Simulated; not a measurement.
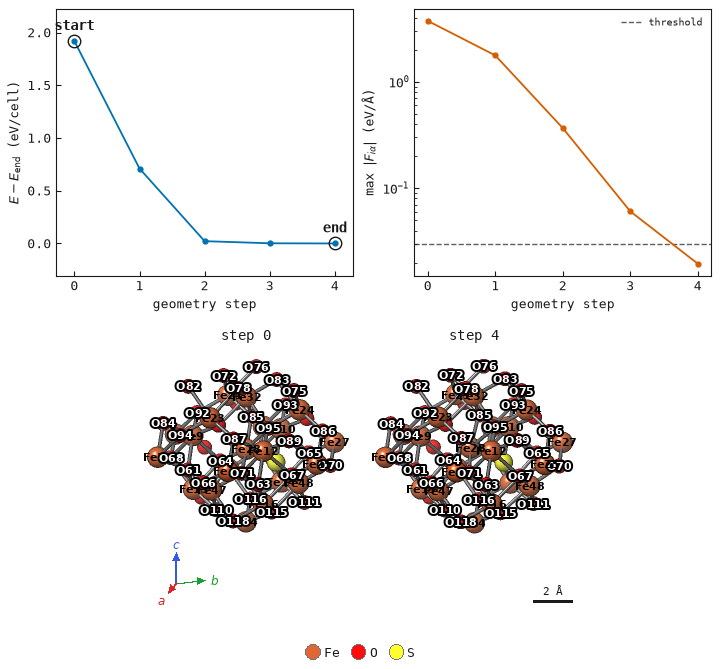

First and last geometry of a relaxation of a defect cell of composition Fe$_{48}$O$_{71}$S, with the history of the run. A ball-and-stick model of the atoms within 5.0 Å of the atom that moves most (axes of the cell of the calculation (origin shifted)), seen slightly off an axis.

Method: DFT, PBEsol, PAW, plane waves. Set-up: plane-wave cutoff 420 eV; k-point mesh 1 × 1 × 1; mesh shifted by (0.25, 0.25, 0.25); collinear spin; atoms relaxed in a fixed cell; force threshold 0.03 eV/Å; at most 80 steps.

Q: What do the curves and the structures tell?

A: It converged. The largest moves, 0.24 Å, are those of Fe atoms. Largest moves by element: Fe 0.24 Å, O 0.12 Å, S 0.07 Å. The cell stays as it was. Some distances before and after: Fe–S 1.882 → 2.093 Å, Fe–O 2.114 → 1.946 Å, Fe–S 2.094 → 2.237 Å, Fe–O 2.100 → 2.186 Å. Among the angles between lasting bonds that change: O–Fe–O 90.3° → 98.0°, O–Fe–S 100.6° → 94.4°, Fe–O–Fe 93.4° → 99.6°. Over 4 geometry steps the energy falls by 1.918 eV per cell of the calculation. Largest force component: 3.7 eV/Å at the start, 0.02 eV/Å at the end.

Time and hardware: the PBEsol relaxation behind this (120 atoms in its input) took 19 s on one NVIDIA H100 GPU, with 11 threads of AMD EPYC 7R13. Command: `dft run in.yaml --threads 11 --pin off --max-ram 112100MiB --runs-dir r --events-out ev --progress --plain --backend cuda --devices 0, --max-vram 75GiB`. The host was shared, so the time is rough. The program was a development build.
